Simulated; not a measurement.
# A breaking trace: apex to apex contact, between Al (111) faces with pyramids, part 7 of 7

Wanted: the geometry, energy and conductance at each step of a pull.

DFT PBE, plane waves, PAW; relaxation of a junction, electrodes held but for their tips (the session's first sound run).

So far, conductance of the junction (G₀): step 3 (transmission, displacement 0 Å) 0.969; step 9 (displacement 0.9 Å) 0.826; step 11 (displacement 1.2 Å) 0.609; step 13 (displacement 1.5 Å) 0.407; step 15 (displacement 1.9 Å) 0.209.

## 18. Transmission, box 25.6 Å, displacement 2.4 Å

This step: DFT PBE, plane waves, PAW; transmission of a junction between electrodes.

The transmission is computed for this geometry in the same way.

The input, input.yaml:

```yaml
crystal:
  lattice:
    - [8.570134188, 0.0, 0.0]
    - [4.285067094, 7.4219539206, 0.0]
    - [0.0, 0.0, 25.6369467319]
  atoms:
    - { symbol: Al, position: [0.722222222, 0.722222222, 1.0e-10] }
    - { symbol: Al, position: [0.722222222, 0.055555556, 1.0e-10] }
    - { symbol: Al, position: [0.722222222, 0.388888889, 1.0e-10] }
    - { symbol: Al, position: [0.055555556, 0.722222222, 1.0e-10] }
    - { symbol: Al, position: [0.0555555557, 0.0555555557, 1.0e-10] }
    - { symbol: Al, position: [0.0555555557, 0.3888888887, 1.0e-10] }
    - { symbol: Al, position: [0.388888889, 0.722222222, 1.0e-10] }
    - { symbol: Al, position: [0.3888888887, 0.0555555557, 1.0e-10] }
    - { symbol: Al, position: [0.388888889, 0.388888889, 1.0e-10] }
    - { symbol: Al, position: [0.8333333333, 0.8333333333, 0.0909817821] }
    - { symbol: Al, position: [0.833333333, 0.166666667, 0.0909817821] }
    - { symbol: Al, position: [0.833333333, 0.5, 0.0909817821] }
    - { symbol: Al, position: [0.166666667, 0.833333333, 0.0909817821] }
    - { symbol: Al, position: [0.1666666667, 0.1666666667, 0.0909817821] }
    - { symbol: Al, position: [0.166666667, 0.5, 0.0909817821] }
    - { symbol: Al, position: [0.5, 0.833333333, 0.0909817821] }
    - { symbol: Al, position: [0.5, 0.166666667, 0.0909817821] }
    - { symbol: Al, position: [0.5, 0.5, 0.0909817821] }
    - { symbol: Al, position: [0.9444444443, 0.9444444443, 0.1819635636] }
    - { symbol: Al, position: [0.944444444, 0.277777778, 0.1819635636] }
    - { symbol: Al, position: [0.9444444443, 0.6111111113, 0.1819635636] }
    - { symbol: Al, position: [0.277777778, 0.944444444, 0.1819635636] }
    - { symbol: Al, position: [0.277777778, 0.277777778, 0.1819635636] }
    - { symbol: Al, position: [0.277777778, 0.611111111, 0.1819635636] }
    - { symbol: Al, position: [0.6111111113, 0.9444444443, 0.1819635636] }
    - { symbol: Al, position: [0.611111111, 0.277777778, 0.1819635636] }
    - { symbol: Al, position: [0.611111111, 0.611111111, 0.1819635636] }
    - { symbol: Al, position: [0.3879941458, 0.3879941458, 0.2659158126] }
    - { symbol: Al, position: [0.7240117085, 0.3879941458, 0.2659158126] }
    - { symbol: Al, position: [0.3879941458, 0.7240117085, 0.2659158126] }
    - { symbol: Al, position: [0.5, 0.5, 0.3470363132] }
    - { symbol: Al, position: [0.5, 0.5, 0.561981905] }
    - { symbol: Al, position: [0.6120058542, 0.6120058542, 0.6431024057] }
    - { symbol: Al, position: [0.2759882915, 0.6120058542, 0.6431024057] }
    - { symbol: Al, position: [0.6120058542, 0.2759882915, 0.6431024057] }
    - { symbol: Al, position: [0.388888889, 0.388888889, 0.7270546546] }
    - { symbol: Al, position: [0.388888889, 0.722222222, 0.7270546546] }
    - { symbol: Al, position: [0.3888888887, 0.0555555557, 0.7270546546] }
    - { symbol: Al, position: [0.722222222, 0.388888889, 0.7270546546] }
    - { symbol: Al, position: [0.722222222, 0.722222222, 0.7270546546] }
    - { symbol: Al, position: [0.722222222, 0.055555556, 0.7270546546] }
    - { symbol: Al, position: [0.0555555557, 0.3888888887, 0.7270546546] }
    - { symbol: Al, position: [0.055555556, 0.722222222, 0.7270546546] }
    - { symbol: Al, position: [0.0555555557, 0.0555555557, 0.7270546546] }
    - { symbol: Al, position: [0.5, 0.5, 0.8180364361] }
    - { symbol: Al, position: [0.5, 0.833333333, 0.8180364361] }
    - { symbol: Al, position: [0.5, 0.166666667, 0.8180364361] }
    - { symbol: Al, position: [0.833333333, 0.5, 0.8180364361] }
    - { symbol: Al, position: [0.8333333333, 0.8333333333, 0.8180364361] }
    - { symbol: Al, position: [0.833333333, 0.166666667, 0.8180364361] }
    - { symbol: Al, position: [0.166666667, 0.5, 0.8180364361] }
    - { symbol: Al, position: [0.166666667, 0.833333333, 0.8180364361] }
    - { symbol: Al, position: [0.1666666667, 0.1666666667, 0.8180364361] }
    - { symbol: Al, position: [0.611111111, 0.611111111, 0.9090182181] }
    - { symbol: Al, position: [0.6111111113, 0.9444444443, 0.9090182181] }
    - { symbol: Al, position: [0.611111111, 0.277777778, 0.9090182181] }
    - { symbol: Al, position: [0.9444444443, 0.6111111113, 0.9090182181] }
    - { symbol: Al, position: [0.9444444443, 0.9444444443, 0.9090182181] }
    - { symbol: Al, position: [0.944444444, 0.277777778, 0.9090182181] }
    - { symbol: Al, position: [0.277777778, 0.611111111, 0.9090182181] }
    - { symbol: Al, position: [0.277777778, 0.944444444, 0.9090182181] }
    - { symbol: Al, position: [0.277777778, 0.277777778, 0.9090182181] }
kpoints:
  mp_grid: { grid: [4, 4, 1] }
scf:
  occupations: { method: fermi_dirac, width: 0.1 }
hamiltonian:
  xc: pbe
output:
  transmission:
    leads: [[53, 0]]
    e_range: [-0.42, 0.42]
    de: 0.035
    kmesh: [4, 4]
  write_potential: true
  write_density: true
  volumetric_format: npy
```

The run is started by

```sh
dft run input.yaml --threads 16 --pin off --max-ram 61440MiB --backend cuda --events-out ev --progress --plain --runs-dir out --max-vram 78GiB
```

Numbers of over 12 decimals in the logs are rounded to 6 here.

Output:

```text
[...]
Crystal: 62 atoms, lattice volume = 1630.693 Å³
Basis set: ecut = 420 eV, 31879 PW (Γ)
Bands: 155, of which v1, the nominal top of the filled ones, is band 93 counted from 1 (92 counted from 0)
Symmetry: 12 space group operations
[...]
k-points: 4 of 16
[...]
SCF converged after 7 iterations
[...]
--- Transmission ---
  basis      : 559 plane waves across, 32 finite elements along
  points     : 4, standing for a mesh of 4 x 4
  on the GPU : 4 of these points
[...]
filled         : 6.8 meV over the level at which it is neutral
    channels       : 1.206250e1 a spin
[...]
junction   : crystal 0 to crystal 0, -0.47 to 22.84 Å
    transmission   : 8.470249e-2 a spin
[...]
resistance     : 9.8794e-2 Ω µm² beyond half of each lead's own
```

Wall time 44 s (1 × NVIDIA GB200 with 16 threads of Arm Neoverse V2, shared host); peak memory 4.9 GiB; 5.5 min of CPU time.

Transmission, one spin against energy, zero at the Fermi level:

| energy (eV) | transmission, one spin |
| --- | --- |
| -0.420 | 0.0785 |
| -0.385 | 0.0790 |
| -0.315 | 0.0795 |
| -0.280 | 0.0783 |
| -0.210 | 0.0781 |
| -0.175 | 0.0772 |
| -0.140 | 0.0758 |
| -0.070 | 0.0822 |
| -0.035 | 0.0895 |
| 0.000 | 0.0847 |
| 0.035 | 0.0782 |
| 0.070 | 0.0734 |
| 0.140 | 0.0672 |
| 0.175 | 0.0648 |
| 0.210 | 0.0670 |
| 0.280 | 0.0684 |
| 0.315 | 0.0724 |
| 0.385 | 0.0670 |
| 0.420 | 0.0656 |

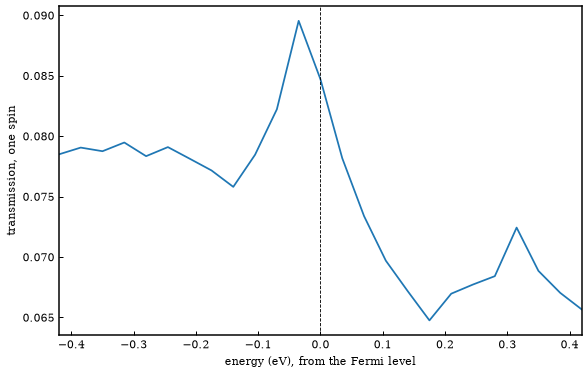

Transmission, one spin, plotted against energy.

The conductance is 0.0825 G₀. The conductance is 0.40 times that of the last run that gave one. The lead's Hamiltonian steps by 23.9 meV, which the program lets pass, though it counts in the error estimate. The largest term of the program's error estimate is 135 %, from band edges of the leads and from resonances.

## 19. Side by side

Times are for 1 × NVIDIA GB200 with 16 threads of Arm Neoverse V2, shared host. The series side by side:

| no. | displacement (Å) | conductance at 300 K (G₀) | time | memory (GiB) |
| --- | --- | --- | --- | --- |
| 1 | 0 | 0.9693 | 38 s | 4.7 |
| 2 | 0.3 | 1.030 | 42 s | 4.5 |
| 3 | 0.6 | 0.9900 | 38 s | 4.8 |
| 4 | 0.9 | 0.8259 | 37 s | 4.6 |
| 5 | 1.2 | 0.6094 | 39 s | 4.6 |
| 6 | 1.5 | 0.4067 | 39 s | 4.6 |
| 7 | 1.9 | 0.2088 | 43 s | 4.6 |
| 8 | 2.4 | 0.08253 | 44 s | 4.9 |

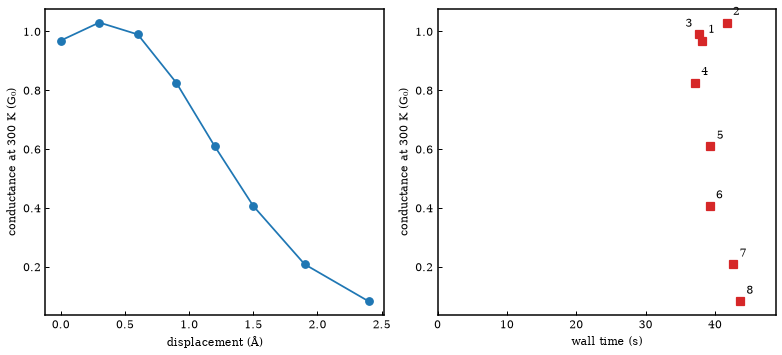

The series as plots; the last panel sets the first result against cost, with the runs numbered as in the table.

The runs together. Table of transmission by energy, zero at the Fermi level:

| energy (eV) | 0 | 0.3 | 0.9 | 1.2 | 1.9 | 2.4 |
| --- | --- | --- | --- | --- | --- | --- |
| -0.420 | 0.904 | 0.991 | 0.889 | 0.666 | 0.212 | 0.0785 |
| -0.280 | 0.935 | 1.01 | 0.872 | 0.646 | 0.208 | 0.0783 |
| -0.140 | 1.00 | 1.06 | 0.842 | 0.613 | 0.198 | 0.0758 |
| -0.105 | 1.09 | 1.11 | 0.865 | 0.631 | 0.205 | 0.0785 |
| 0.000 | 0.967 | 1.02 | 0.825 | 0.608 | 0.213 | 0.0847 |
| 0.140 | 1.03 | 1.07 | 0.761 | 0.532 | 0.171 | 0.0672 |
| 0.280 | 1.09 | 1.09 | 0.756 | 0.527 | 0.171 | 0.0684 |
| 0.315 | 1.09 | 1.10 | 0.766 | 0.539 | 0.179 | 0.0724 |
| 0.420 | 1.08 | 1.08 | 0.722 | 0.496 | 0.160 | 0.0656 |

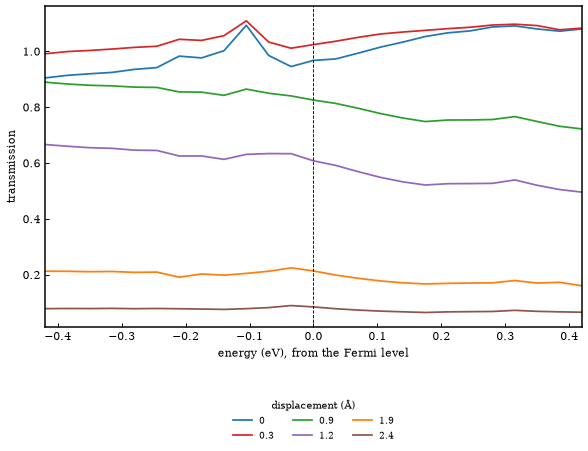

Transmission against energy.

## 20. Summary of results

| Quantity | Value |
| --- | --- |
| conductance at 0 Å | 0.969 G₀ |
| conductance at 0.3 Å | 1.03 G₀ |
| conductance at 0.6 Å | 0.990 G₀ |
| conductance at 0.9 Å | 0.826 G₀ |
| conductance at 1.2 Å | 0.609 G₀ |
| conductance at 1.5 Å | 0.407 G₀ |
| conductance at 1.9 Å | 0.209 G₀ |
| conductance at 2.4 Å | 0.0825 G₀ |
| largest mean force between two steps, from the relaxed energies | 1.37 nN |

**Reading.** Along the trace the conductance goes from 0.969 G₀ to 0.0825 G₀, with a maximum of 1.03 G₀ on the way. The mean force, from the relaxations' energies at zero smearing, peaks at 1.37 nN between 0 and 0.3 Å and falls to 0.01 nN by the last step, so the contact gives way after its peak and the current then tunnels. Over the last step the conductance falls by a factor 2.5 while the apex atoms part by 0.47 Å, or 2.0 per Å; vacuum tunnelling through a barrier of 4 to 5 eV gives about 2 per Å. From the first step to the last, the distance that grows most is that between the two tip atoms, from 2.97 to 5.51 Å. The largest force falls in the first interval, so the trace may begin past the contact's plateau. Only 8 atoms are free, and every relaxation keeps 12 symmetry operations or more, which bars some slips and sideways moves. On the relaxations' thin mesh such forces are good to some tenths of a nN. Each step is relaxed from the one before without thermal motion; a real trace also samples thermal rearrangements. Transport is coherent and elastic here: the atoms are frozen, so scattering by vibrations plays no part. The free region is short: held atoms still bear up to 0.5 eV/Å after a relaxation. In 7 runs the program finds the step of the lead's Hamiltonian too large, so longer leads may change the transmission. One term of the program's error estimate for a conductance, of a junction or of the perfect wire, reaches 413 % in this session.

[Logs are printed without paths, hosts, clocks, repeated set-up lines and the standing remarks that a program may print on its own settings, such as how far it seeks lower states.]

[Hosts, paths, dates, database ids (printed as entryN), source tags and the programs' standing remarks are cut or masked in the printed files.]
